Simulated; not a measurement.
## Electronic structure of CH3F3OSi in real space

```xyz
9

C     0.2133   -1.1321    0.8013
O     0.7327   -0.1455   -0.0732
Si   -0.0762    1.0400   -0.7721
F    -1.2280    0.5070   -1.7024
F     0.9245    1.8736   -1.6415
F    -0.7512    1.9986    0.2774
H     1.0391   -1.7776    1.0982
H    -0.5475   -1.7362    0.3005
H    -0.2184   -0.6740    1.6948
```

Geometry: PBE0-D4/def2-TZVP.

The calculation used RKS PBE0-D4/def2-TZVPP.

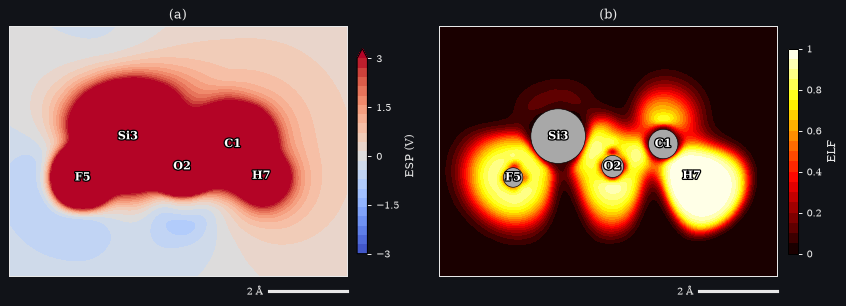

Figure 1. (a) molecular electrostatic potential; (b) electron localisation function on the plane of atoms O2, C1 and H7. Grey discs cover the atomic cores in the ELF map.

Q: What does the map show?

A: The section cuts through C, O, Si, F and H sites. C–O (1.42 Å): the ELF peaks at about 0.85 between the atoms: a shared but strongly polarised pair. Si–F (1.57 Å): the ELF peaks at about 0.85 in the valence shell of F, 0.5 Å from its nucleus, and is about 0.55 at the midpoint. Si–O (1.60 Å): the ELF peaks at about 0.85 between the atoms (a polar covalent bond). C–H (1.09 Å): the ELF climbs to about 1 towards the hydrogen, as it does in any bond to H (an ordinary covalent bond to hydrogen). The ELF also peaks beside F5 and O2, away from the bonds: lone-pair regions. In this plane, outside the dense part of the molecule, the potential is most negative (−0.9 V) near O2.

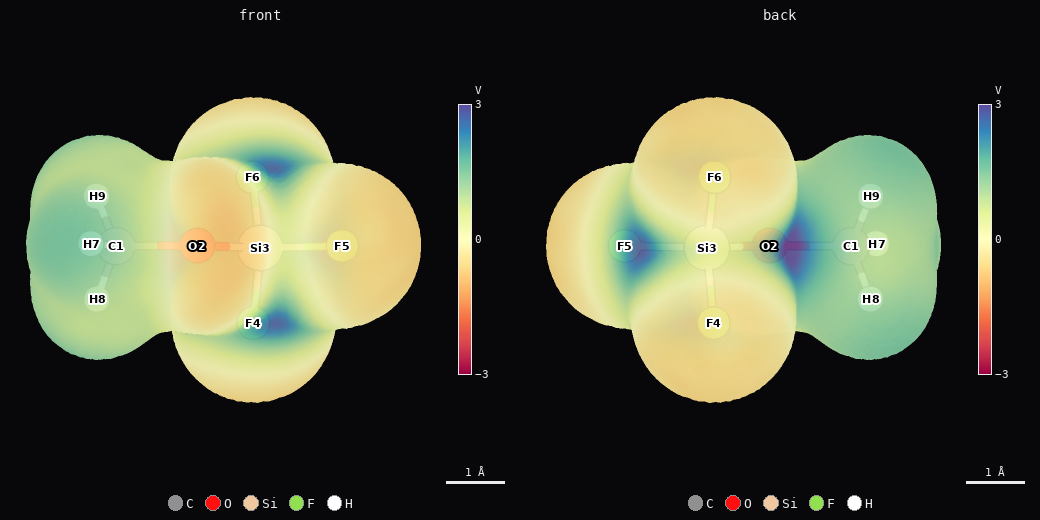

Figure 2. The electrostatic potential painted on the density surface at 0.004 e/bohr³, seen from the front and from behind; the colour scale runs from red (negative) to blue (positive).

Q: Where is the surface potential most negative and most positive?

A: The most negative region (about −0.8 V) lies over O2, the most positive (about +2.9 V) over Si3.

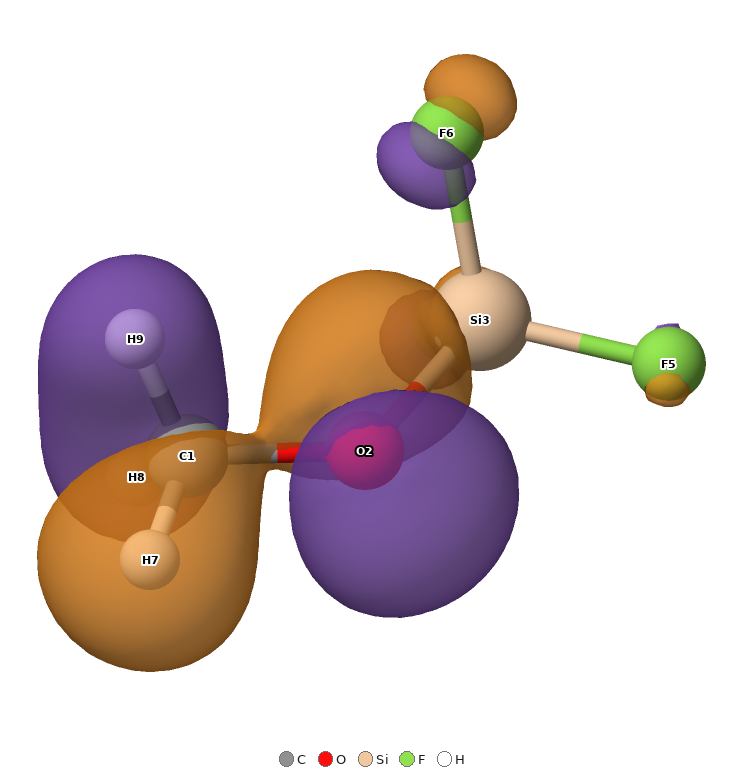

Figure 3. The HOMO−1 at ±0.1 Å⁻³ᐟ² (orange and purple are the two phases), seen at an oblique angle.

Q: Describe this orbital and give its energy.

A: It lies mainly on O2 (about 50 %), C1 (about 20 %), H7 (about 10 %) and Si3 (about 5 %). Its energy is −9.93 eV.

Time and hardware: a run of the PBE0-D4/def2-TZVPP single point behind this (9 atoms in its input) took 2.1 s of wall time on 4 threads of Intel Xeon Platinum 8488C. Command: `dft run in.yaml --threads 4 --pin off --events-out ev --progress --plain --max-ram 10444MiB`. The host was shared, so the time is rough. The program was a development build.
